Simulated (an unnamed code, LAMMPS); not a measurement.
# Glassy 75SrO-25TiO2 (mol %) (63 atoms): a short ab initio trajectory, part 2 of 3

Wanted: a short trajectory of glassy 75SrO-25TiO2 (mol %) (63 atoms) with its pair distributions.

unnamed code; Kohn-Sham DFT, revPBE, PAW (set soft_2), plane waves.

The cell: 21 Sr, 7 Ti and 35 O. The quench rate of 25 K/ps far exceeds what a furnace or splat quench reaches. The starting topology of bonds comes from the classical model. The Brillouin zone is sampled at Γ only, in a cell whose shortest periodic width is 10 Å.

So far: The structure; Making the structure; Dynamics at 600 K.

## Step 3: Dynamics at 600 K (continued)

The trajectory, sampled:

| time (fs) | T (K) | potential (meV/atom) |
| --- | --- | --- |
| 0.0 | 590 | 0.0 |
| 22.0 | 478 | 14.0 |
| 44.0 | 642 | -2.0 |
| 65.0 | 616 | 3.3 |
| 87.0 | 656 | -5.5 |
| 109.0 | 700 | -5.8 |
| 131.0 | 638 | 0.9 |
| 153.0 | 684 | -9.1 |
| 174.0 | 595 | 1.6 |
| 196.0 | 594 | 6.5 |
| 218.0 | 584 | 1.1 |
| 240.0 | 609 | -13.7 |
| 262.0 | 566 | -14.5 |
| 283.0 | 625 | -18.0 |
| 305.0 | 674 | -24.6 |
| 327.0 | 574 | -8.5 |

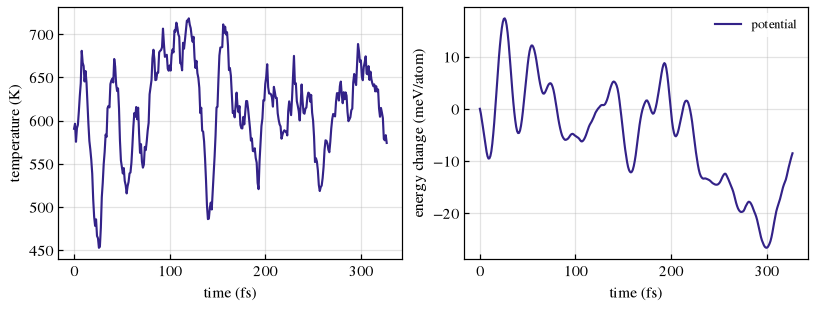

Temperature and energies against time.

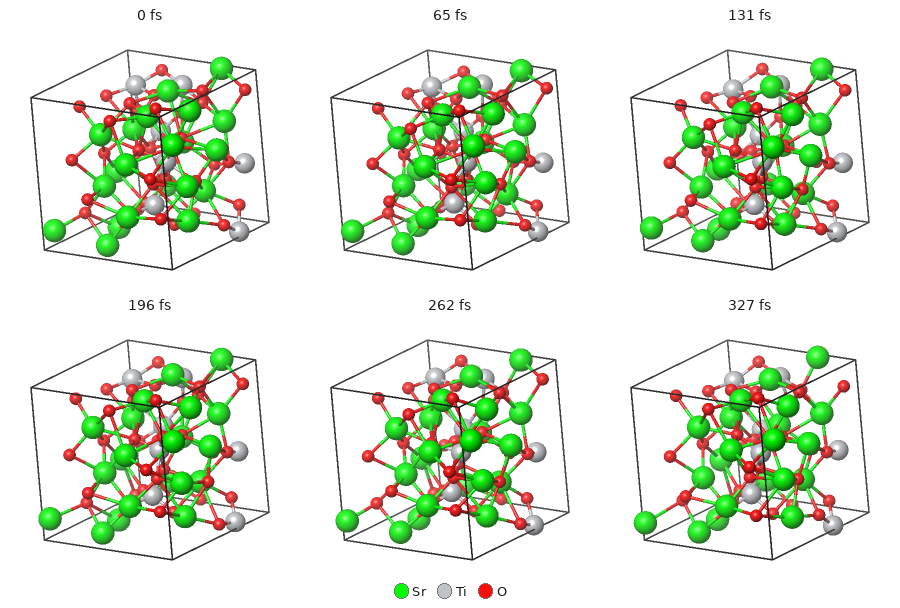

6 frames of the run.

Mean square displacement from the first frame to the last: Sr 0.16 Å², Ti 0.13 Å², O 0.15 Å².

The mean square displacement by time lag:

| time lag (fs) | O (Å²) | Sr (Å²) | Ti (Å²) |
| --- | --- | --- | --- |
| 1.0 | 8.8e-5 | 1.9e-5 | 3.1e-5 |
| 21.0 | 0.0298 | 0.00770 | 0.0109 |
| 34.0 | 0.0568 | 0.0186 | 0.0222 |
| 55.0 | 0.0846 | 0.0416 | 0.0378 |
| 75.0 | 0.0977 | 0.0658 | 0.0498 |
| 89.0 | 0.101 | 0.0827 | 0.0574 |
| 109.0 | 0.105 | 0.105 | 0.0685 |
| 130.0 | 0.113 | 0.124 | 0.0794 |
| 143.0 | 0.118 | 0.133 | 0.0847 |
| 164.0 | 0.130 | 0.143 | 0.0945 |

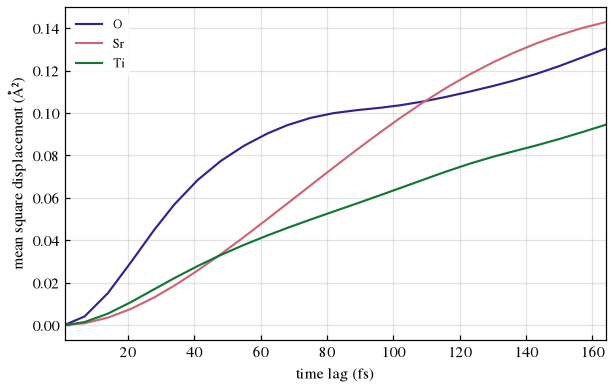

Mean square displacement against time lag.

Over the second half of 327 fs the temperature averages 611 K with swings of 35 K r.m.s. From first frame to last Sr has the largest mean square displacement, 0.16 Å² at the end; the farthest move is 0.69 Å. The count of bonds goes from 194 in the first frame to 187 in the last, by one set of cutoffs: 13 pairs passed out of them and 6 came within. The run spans 0.33 ps, too short for its means to be equilibrium values.

## Step 4: Structure statistics late in the run

The g(r) is a mean over the second half; what follows it is taken at the last frame.

Density 4.55 g/cm³, 15.83 Å³ an atom.

Mean of 14 frames. g(r), total and by pair (bins of 0.2 Å):

| r (Å) | total | O-O | O-Sr | O-Ti | Sr-Sr | Sr-Ti | Ti-Ti |
| --- | --- | --- | --- | --- | --- | --- | --- |
| 1.60 | 0.01 | 0.00 | 0.00 | 0.08 | 0.00 | 0.00 | 0.00 |
| 1.80 | 0.78 | 0.00 | 0.00 | 6.31 | 0.00 | 0.00 | 0.00 |
| 2.00 | 0.77 | 0.00 | 0.00 | 6.25 | 0.00 | 0.00 | 0.00 |
| 2.20 | 0.43 | 0.00 | 0.67 | 1.50 | 0.00 | 0.00 | 0.00 |
| 2.40 | 1.38 | 0.01 | 3.46 | 0.71 | 0.00 | 0.00 | 0.00 |
| 2.60 | 1.51 | 0.65 | 3.36 | 0.53 | 0.00 | 0.00 | 0.00 |
| 2.80 | 1.28 | 2.09 | 1.64 | 0.20 | 0.02 | 0.00 | 0.00 |
| 3.00 | 1.23 | 2.39 | 1.00 | 0.13 | 0.55 | 0.21 | 2.43 |
| 3.20 | 1.11 | 1.54 | 0.66 | 0.14 | 1.38 | 2.73 | 1.04 |
| 3.40 | 1.08 | 1.09 | 0.57 | 0.25 | 2.14 | 3.42 | 0.68 |
| 3.60 | 0.92 | 1.06 | 0.51 | 0.32 | 1.98 | 1.90 | 0.35 |
| 3.80 | 0.97 | 0.97 | 0.56 | 0.36 | 2.02 | 2.45 | 1.04 |
| 4.00 | 0.73 | 0.85 | 0.44 | 0.73 | 1.04 | 1.05 | 1.89 |
| 4.20 | 0.82 | 0.77 | 0.59 | 1.08 | 1.18 | 1.24 | 0.40 |
| 4.40 | 0.90 | 0.75 | 0.77 | 1.46 | 0.87 | 1.31 | 0.17 |
| 4.60 | 1.01 | 0.83 | 1.07 | 1.43 | 0.89 | 0.99 | 0.44 |
| 4.80 | 1.11 | 0.85 | 1.46 | 1.56 | 0.72 | 0.52 | 0.15 |

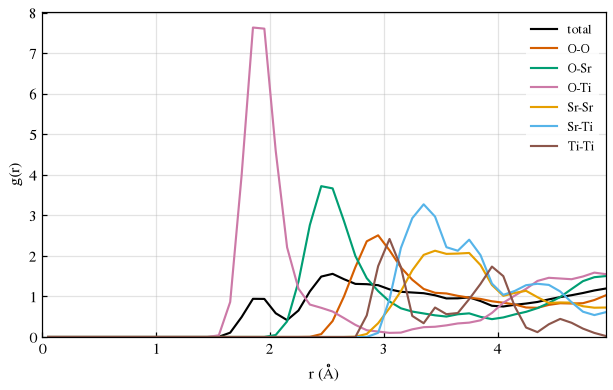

Pair distribution functions, lightly smoothed.

Bonds by pair of elements; cutoffs follow the first minimum of g(r), held within bounds set by covalent radii, and pairs that aren't listed don't count as bonded:

| pair A-B | cutoff (Å) | bonds | mean length (Å) | spread (Å) | shortest (Å) | B about A | A about B |
| --- | --- | --- | --- | --- | --- | --- | --- |
| O-Sr | 3.47 | 148 | 2.70 | 0.309 | 2.17 | 4.23 | 7.05 |
| O-Ti | 3.01 | 39 | 2.06 | 0.286 | 1.70 | 1.11 | 5.57 |

How many atoms have how many bonded neighbours:

| element | mean | 4 | 5 | 6 | 7 | 8 | 9 |
| --- | --- | --- | --- | --- | --- | --- | --- |
| O | 5.34 | 5 | 16 | 11 | 3 | 0 | 0 |
| Sr | 7.05 | 0 | 1 | 6 | 6 | 7 | 1 |
| Ti | 5.57 | 1 | 1 | 5 | 0 | 0 | 0 |

Bond angles (no mean is given where the spread exceeds 20°):

| angle | count | mean (°) | spread (°) |
| --- | --- | --- | --- |
| Sr-O-Sr | 257 | - | - |
| Sr-O-Ti | 152 | - | - |
| O-Ti-O | 91 | - | - |
| Ti-O-Ti | 9 | - | - |

Bond length by coordination (bonds to H left out):

| element | coordination | atoms | mean bond length (Å) |
| --- | --- | --- | --- |
| O | 4 | 5 | 2.41 |
| O | 5 | 16 | 2.51 |
| O | 6 | 11 | 2.62 |
| O | 7 | 3 | 2.74 |
| Sr | 5 | 1 | 2.58 |
| Sr | 6 | 6 | 2.60 |
| Sr | 7 | 6 | 2.70 |
| Sr | 8 | 7 | 2.75 |
| Sr | 9 | 1 | 2.84 |
| Ti | 4 | 1 | 1.85 |
| Ti | 5 | 1 | 2.01 |
| Ti | 6 | 5 | 2.09 |

First main peaks of g(r), for some of the pairs, lie near 2.9 Å (O-O), 2.5 Å (O-Sr), 1.9 Å (O-Ti) and 3.4 Å (Sr-Ti). With the cutoffs above, 46 % of O atoms have 5, 33 % of Sr atoms have 8 and 71 % of Ti atoms have 6 bonded neighbours.

## Step 5: Single point at the last frame

The last frame is solved again with fuller output, to read the electronic structure of a thermally displaced geometry.

Input file input.yaml:

```yaml
crystal:
  lattice:
    - [9.9912, 0.0, 0.0]
    - [0.0, 9.9912, 0.0]
    - [0.0, 0.0, 9.9912]
  atoms:
    - { symbol: Sr, position: [0.60792, 0.08268, 0.27466] }
    - { symbol: Sr, position: [0.86774, 0.78388, 0.69949] }
    - { symbol: Sr, position: [0.04466, 0.0652, 0.77137] }
    - { symbol: Sr, position: [0.98052, 0.20581, 0.46122] }
    - { symbol: Sr, position: [0.93895, 0.31057, 0.17545] }
    - { symbol: Sr, position: [0.53352, 0.76996, 0.58444] }
    - { symbol: Sr, position: [0.72539, 0.97119, 0.9899] }
    - { symbol: Sr, position: [0.92574, 0.38151, 0.88006] }
    - { symbol: Sr, position: [0.33154, 0.55328, 0.67458] }
    - { symbol: Sr, position: [0.80038, 0.62575, 0.30725] }
    - { symbol: Sr, position: [0.66773, 0.10162, 0.64433] }
    - { symbol: Sr, position: [0.207, 0.48497, 0.01214] }
    - { symbol: Sr, position: [0.31158, 0.16061, 0.04325] }
    - { symbol: Sr, position: [0.04842, 0.96428, 0.13044] }
    - { symbol: Sr, position: [0.29084, 0.27387, 0.3615] }
    - { symbol: Sr, position: [0.32256, 0.23224, 0.70937] }
    - { symbol: Sr, position: [0.14252, 0.6525, 0.34318] }
    - { symbol: Sr, position: [0.59128, 0.64798, 0.92867] }
    - { symbol: Sr, position: [0.60616, 0.32026, 0.89373] }
    - { symbol: Sr, position: [0.95028, 0.52294, 0.59315] }
    - { symbol: Sr, position: [0.36704, 0.80074, 0.19236] }
    - { symbol: Ti, position: [0.51552, 0.45672, 0.22669] }
    - { symbol: Ti, position: [0.95748, 0.6855, 0.00683] }
    - { symbol: Ti, position: [0.1855, 0.79711, 0.81922] }
    - { symbol: Ti, position: [0.66564, 0.39652, 0.53396] }
    - { symbol: Ti, position: [0.44562, 0.93187, 0.83592] }
    - { symbol: Ti, position: [0.86365, 0.92069, 0.41523] }
    - { symbol: Ti, position: [0.25175, 0.94799, 0.46301] }
    - { symbol: O, position: [0.91064, 0.43577, 0.38204] }
    - { symbol: O, position: [0.15021, 0.85464, 0.66256] }
    - { symbol: O, position: [0.69762, 0.58021, 0.5887] }
    - { symbol: O, position: [0.14469, 0.23376, 0.20618] }
    - { symbol: O, position: [0.99967, 0.85995, 0.8703] }
    - { symbol: O, position: [0.18289, 0.43564, 0.51949] }
    - { symbol: O, position: [0.51769, 0.10051, 0.89454] }
    - { symbol: O, position: [0.53206, 0.34541, 0.65188] }
    - { symbol: O, position: [0.81704, 0.30667, 0.67445] }
    - { symbol: O, position: [0.44394, 0.997, 0.65064] }
    - { symbol: O, position: [0.68806, 0.23956, 0.42524] }
    - { symbol: O, position: [0.14217, 0.73461, 0.05823] }
    - { symbol: O, position: [0.26689, 0.9558, 0.90567] }
    - { symbol: O, position: [0.91347, 0.74337, 0.46417] }
    - { symbol: O, position: [0.35412, 0.54417, 0.20061] }
    - { symbol: O, position: [0.38503, 0.75436, 0.78712] }
    - { symbol: O, position: [0.65436, 0.86834, 0.79897] }
    - { symbol: O, position: [0.41505, 0.47187, 0.89107] }
    - { symbol: O, position: [0.65284, 0.47833, 0.10879] }
    - { symbol: O, position: [0.47311, 0.27146, 0.18062] }
    - { symbol: O, position: [0.3251, 0.76284, 0.46388] }
    - { symbol: O, position: [0.87307, 0.0129, 0.58765] }
    - { symbol: O, position: [0.69102, 0.88012, 0.41398] }
    - { symbol: O, position: [0.33958, 0.0222, 0.32353] }
    - { symbol: O, position: [0.52069, 0.84583, 0.03374] }
    - { symbol: O, position: [0.83211, 0.62531, 0.88421] }
    - { symbol: O, position: [0.56216, 0.49972, 0.39328] }
    - { symbol: O, position: [0.10458, 0.91135, 0.36605] }
    - { symbol: O, position: [0.8509, 0.18618, 0.98261] }
    - { symbol: O, position: [0.17476, 0.10912, 0.53655] }
    - { symbol: O, position: [0.86058, 0.78882, 0.12307] }
    - { symbol: O, position: [0.97391, 0.53418, 0.12527] }
    - { symbol: O, position: [0.87276, 0.03692, 0.26024] }
    - { symbol: O, position: [0.13168, 0.6009, 0.80752] }
    - { symbol: O, position: [0.14573, 0.25806, 0.88512] }
kpoints:
  mp_grid: { grid: [1, 1, 1] }
hamiltonian:
  xc: revpbe
scf:
  occupations: { method: fermi_dirac, width: 0.05 }
output:
  forces: true
  stress: true
  populations: true
  dos:
    method: { smearing: { sigma: 0.15 } }
    de: 0.1
    projected: { site_lists: { O: [O], Sr: [Sr], Ti: [Ti] } }
  eigenvalues: true
  write_density: true
  write_potential: true
  volumetric_format: npy
  elf: true
```

On the command line:

```bash
$ dft run input.yaml --threads 4 --pin off --max-ram 8192MiB --backend cpu --events-out ev --progress --plain --runs-dir out
```

Numbers of over 12 decimals in the logs are rounded to 6 here.

Output:

```text
[...]
Crystal: 63 atoms, lattice volume = 997.362 Å³
Basis set: ecut = 420 eV, 19549 PW (Γ), exchange–correlation on 144×144×144 points (8 copies of the dense FFT grid, shifted against one another)
Bands: 315, of which v1, the nominal top of the filled ones, is band 252 counted from 1 (251 counted from 0)
Symmetry: 1 space group operations
[...]
k-points: 1
[...]
SCF iter   1: F=—  HF=-112036.298146 eV  |F-HF|=—  |Δ(HF+E_count)|=         —  Δρ=4.79e-3  dr2=2.69e-1  ethr=1.77e-3  ⟨swp⟩=7.0  Hψ=1529  notcnv=0  defer=13
[...]
SCF iter  13: F=-112036.285028 eV  HF=-112036.285028 eV  |F-HF|=1.58e-8  |Δ(HF+E_count)|=   7.67e-8  Δρ=1.68e-6  dr2=3.09e-8  ethr=1.98e-11  ⟨swp⟩=9.0  Hψ=1886  notcnv=0
SCF 1 converged in 13 iterations: F = -112036.285028 eV  dr2 = 3.09e-8
[...]
SCF converged after 13 iterations
Free energy (F): -112036.285028 eV
[...]
Internal energy: -112036.285028 eV  (E = F + TS)
E sigma→0 (E₀):  -112036.285028 eV
Fermi energy:    9.338337 eV
[...]
--- Forces (eV/Å), atoms counted from 1 ---
  atom   1  Sr    -0.02431988     0.41299450     0.41669283
  atom   2  Sr    -1.08111728     0.10649000     0.16205160
  atom   3  Sr    -0.23712181     0.76356176    -0.34193781
  atom   4  Sr    -0.92694318     0.94495593    -0.00401926
  atom   5  Sr    -1.77924196    -0.24675776     0.55757687
  atom   6  Sr     0.81103127     0.25868921    -1.17309896
  atom   7  Sr     0.72550486    -0.09411192     0.41021571
  atom   8  Sr     0.38168757    -0.27219413    -0.74611124
  atom   9  Sr    -0.48888364    -0.90278430    -0.56817513
  atom  10  Sr    -1.70417949    -0.94634388    -1.43771568
  atom  11  Sr    -0.44962859     0.15736770     0.06871897
  atom  12  Sr     1.24722177     0.21032161    -0.06139265
  atom  13  Sr    -0.17566803     0.17520076     0.14814297
  atom  14  Sr     0.20414342     0.15981255    -0.14039057
[...]
atom  62  O     -0.43948818     0.98633553    -0.11082573
  atom  63  O      0.37875244     0.22731045    -0.38281848
  max |Σ_I F_I| component: 3.80e-5 eV/Å
--- Stress (GPa, compression-positive) ---
        4.100654       2.258635       0.628998
        2.258635       3.603114      -0.585409
        0.628998      -0.585409       3.756657
  P = ⅓ Tr σ = 3.8201 GPa (38.201 kbar)
--- Band table (eV) ---
[...]
--- Löwdin populations: 63 sites ---
  site symbol       q [e]
     0     Sr      8.2830
     1     Sr      8.2793
     2     Sr      8.2963
[...]
62      O      7.3434
  spilling = 0.013789 (of n_electrons = 504.000000)
```

Wall time 14 s (4 threads of Arm Neoverse V2, shared host); peak memory 1.2 GiB; 54 s of CPU time.

Numbers from this run:

```
free energy                                      : -112036.2850 eV
free energy per atom                             : -1778.3537 eV/atom
SCF cycles                                       : 13
pressure                                         : 3.82 GPa
r.m.s. force component                           : 0.7321 eV/Å
longest force                                    : 3.063 eV/Å
Fermi energy                                     : 9.338 eV
gap (highest filled to lowest empty level) : 2.233 eV
spilling of the projection                       : 0.01379
```

Neighbours are counted within 3.47 Å (O-Sr), 3.01 Å (O-Ti), the cutoffs taken from the dynamics.

Length of the force by element and coordination:

| element | coordination | atoms | mean length of the force (eV/Å) | spread | least | most |
| --- | --- | --- | --- | --- | --- | --- |
| O | all | 35 | 1.09 | 0.443 | 0.314 | 1.98 |
| O | 4 | 5 | 0.836 | 0.244 | 0.576 | 1.18 |
| O | 5 | 16 | 1.10 | 0.453 | 0.397 | 1.97 |
| O | 6 | 11 | 1.20 | 0.504 | 0.314 | 1.98 |
| O | 7 | 3 | 1.00 | 0.104 | 0.858 | 1.09 |
| Sr | all | 21 | 1.00 | 0.543 | 0.153 | 2.42 |
| Sr | 5 | 1 | 0.587 | 0 | 0.587 | 0.587 |
| Sr | 6 | 6 | 0.969 | 0.609 | 0.153 | 1.88 |
| Sr | 7 | 6 | 1.07 | 0.323 | 0.512 | 1.45 |
| Sr | 8 | 7 | 0.988 | 0.657 | 0.295 | 2.42 |
| Sr | 9 | 1 | 1.32 | 0 | 1.32 | 1.32 |
| Ti | all | 7 | 1.76 | 0.757 | 0.767 | 3.06 |
| Ti | 4 | 1 | 3.06 | 0 | 3.06 | 3.06 |
| Ti | 5 | 1 | 1.19 | 0 | 1.19 | 1.19 |
| Ti | 6 | 5 | 1.61 | 0.613 | 0.767 | 2.66 |

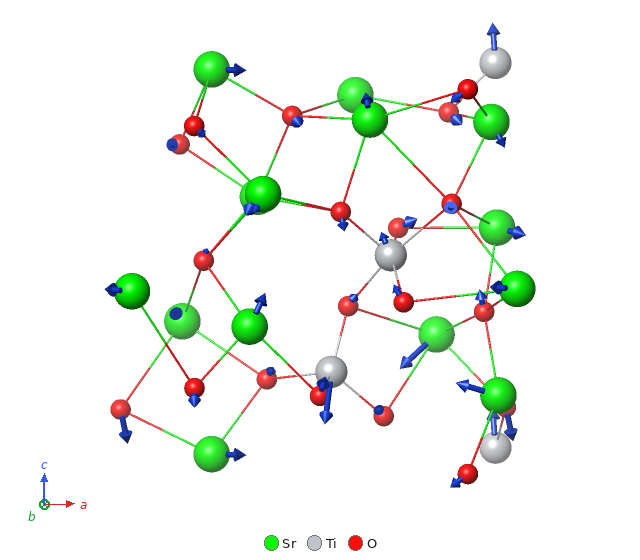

Forces as arrows; the longest in the cell is 3.06 eV/Å. Drawn is a slice 5 Å thick, seen along the normal of the ac plane.

[end of part 2 of 3]

[Logs are printed without paths, hosts, clocks, repeated set-up lines and the standing remarks that a program may print on its own settings, such as how far it seeks lower states.]

[Hosts, paths, dates, database ids (printed as entryN), source tags and the programs' standing remarks are cut or masked in the printed files.]
